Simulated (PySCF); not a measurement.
Excited-state calculation, with input and output: C₄H₄ClN

The run: excited-state calculation of C₄H₄ClN. Method and program: TDDFT B3LYP/def2-SVPD, vertical, gas phase, core orbitals frozen in the response (PySCF 2.14.0).

The geometry comes from this level: GFN2-xTB, normal-mode sample at 300 K. It belongs to a series of runs on one base structure; here: normal-mode sample 1 at 300 K.

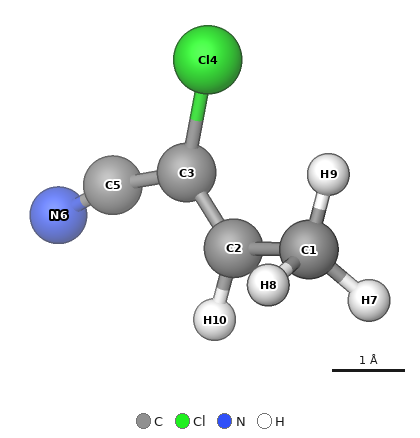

*The input geometry (ball-and-stick view, seen at a tilt; atoms are numbered from 1 in the order of the input).*

## Input
```
{"job": {"kind": "uv", "xc": "B3LYP", "basis": "def2-SVPD", "nstates": 5, "ntriplets": 2}, "charge": 0, "multiplicity": 1}
C     -1.483026    -0.088794     0.149342
C      0.004894    -0.380801     0.164540
C      0.992956     0.446260    -0.167244
Cl     0.654558     2.049293    -0.695796
C      2.283729    -0.021934    -0.236412
N      3.263941    -0.647015    -0.150916
H     -1.995966    -0.543680     1.043845
H     -1.809043    -0.707208    -0.724434
H     -1.585367     0.995066     0.012977
H      0.236851    -1.414109     0.412468
```

The first line tells a small driver script what to run in PySCF; the rest is the geometry in Å.

Run on 1 CPU thread, shared host.

Command:
```bash
OMP_NUM_THREADS=1 python <driver script> task.json out
```

## What the program printed
```
coarse grid: 9512 points
cycle   1  E = -669.3310891157  dE =  7.366e-01  |g| = 4.370e-01  |ddm| = 5.053e+00
cycle   2  E = -669.1268636476  dE =  2.042e-01  |g| = 1.044e+00  |ddm| = 2.236e+00
cycle   3  E = -669.3767403985  dE = -2.499e-01  |g| = 1.175e-01  |ddm| = 1.504e+00
cycle   4  E = -669.3796438274  dE = -2.903e-03  |g| = 4.739e-02  |ddm| = 1.871e-01
cycle   5  E = -669.3801062159  dE = -4.624e-04  |g| = 2.222e-02  |ddm| = 1.014e-01
cycle   6  E = -669.3802428788  dE = -1.367e-04  |g| = 4.178e-03  |ddm| = 4.551e-02
cycle   7  E = -669.3802470686  dE = -4.190e-06  |g| = 6.906e-04  |ddm| = 7.980e-03
final grid: 89064 points
cycle   8  E = -669.4645847872  dE = -2.527e-05  |g| = 3.415e-03  |ddm| = 1.010e-01
cycle   9  E = -669.4645833222  dE =  1.465e-06  |g| = 4.127e-03  |ddm| = 1.406e-02
cycle  10  E = -669.4645877956  dE = -4.473e-06  |g| = 4.072e-04  |ddm| = 8.796e-03
cycle  11  E = -669.4645878302  dE = -3.459e-08  |g| = 2.259e-04  |ddm| = 1.432e-03
cycle  12  E = -669.4645878387  dE = -8.458e-09  |g| = 1.224e-04  |ddm| = 3.653e-04
cycle  13  E = -669.4645878419  dE = -3.215e-09  |g| = 2.631e-05  |ddm| = 1.489e-04
cycle  14  E = -669.4645878421  dE = -1.569e-10  |g| = 3.783e-06  |ddm| = 4.056e-05
```

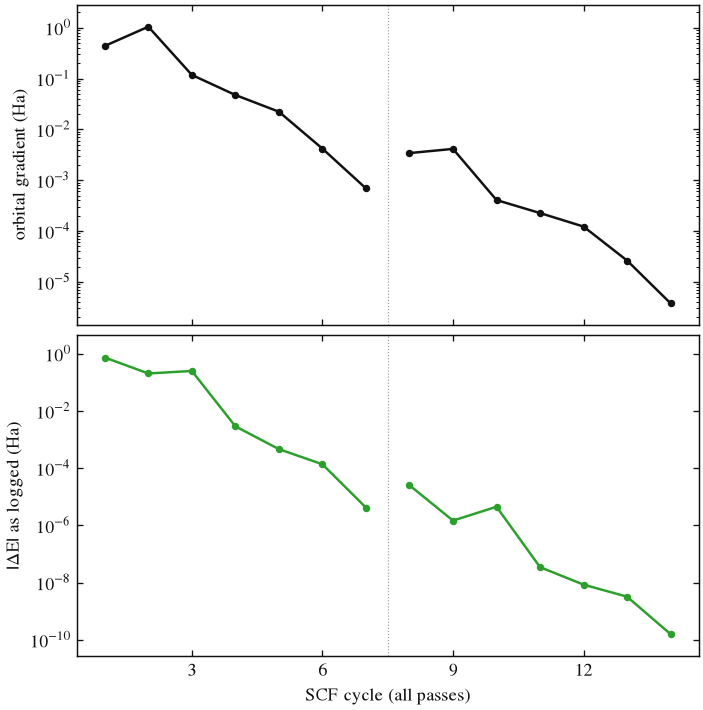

*Convergence of the self-consistent field: orbital gradient and size of the energy change against the SCF cycle. The dotted line marks the change from a coarse to the final integration grid.*

The first 7 cycles use a coarse grid, the final grid takes over at cycle 8, and the field converges after 14 cycles in all.

```
converged SCF energy = -669.4645878421

Static polarisability (au): isotropic 69.373, principal 45.759 71.114 91.248

Singlet excitations
state   eV       nm        f      main configurations
  1   5.4139    229.0   0.00082   H->L+1 0.97
  2   5.5538    223.2   0.27046   H->L 0.93
  3   6.1435    201.8   0.00046   H-1->L 0.86, H-3->L 0.12
  4   6.5186    190.2   0.00322   H-3->L 0.85, H-1->L 0.13
  5   6.7237    184.4   0.01713   H-2->L 0.81, H-1->L+1 0.10

Triplet excitations (Tamm-Dancoff, eV): 3.4089 5.0853
```

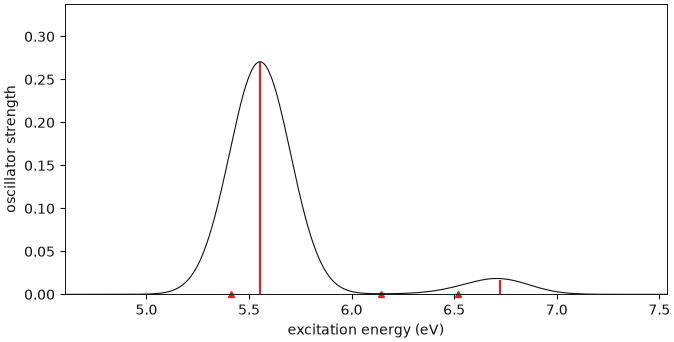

*Computed excitations as sticks (degenerate states added up, dark ones marked on the axis), with a Gaussian envelope of 0.35 eV full width at half maximum, scaled to the tallest.*

Of the 5 states the lowest lies at 5.41 eV (f = 0.001); the strongest line is at 5.55 eV, or 223 nm (f = 0.270).

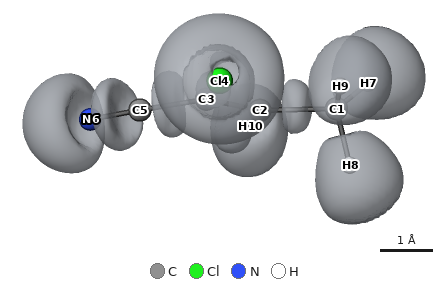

*Isosurface of the electron localisation function at 0.8 (grey), seen from the side. Core shells and regions of very low density are left out.*

Values along the shortest contacts: C–N (1.17 Å): the ELF peaks at about 0.85 between the atoms; a multiple bond by its length, whose ELF region spreads away from the axis. C–C (1.33 Å): the ELF peaks at about 0.95 between the atoms (a double or triple bond).

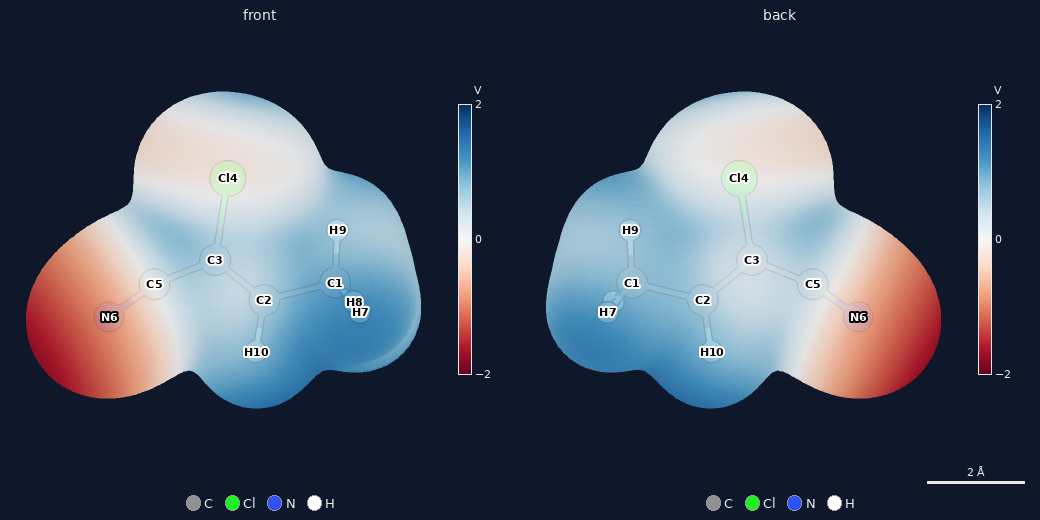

*The molecular electrostatic potential painted on the density surface at 0.002 e/bohr³, seen face on and from behind; the colour scale runs from red (negative) to blue (positive).*

## Key numbers

- outcome: converged
- total energy: −669.464588 hartree
- HOMO: −7.60 eV
- LUMO: −1.95 eV
- dipole moment: 4.17 D
- mean polarisability: 69.37 a.u.
- lowest singlet excitation: 5.41 eV
- wall time: 16 s
- peak memory: 0.7 GiB

Hardware used: one thread of Intel Xeon Platinum 8488C. The machine was shared with other jobs.
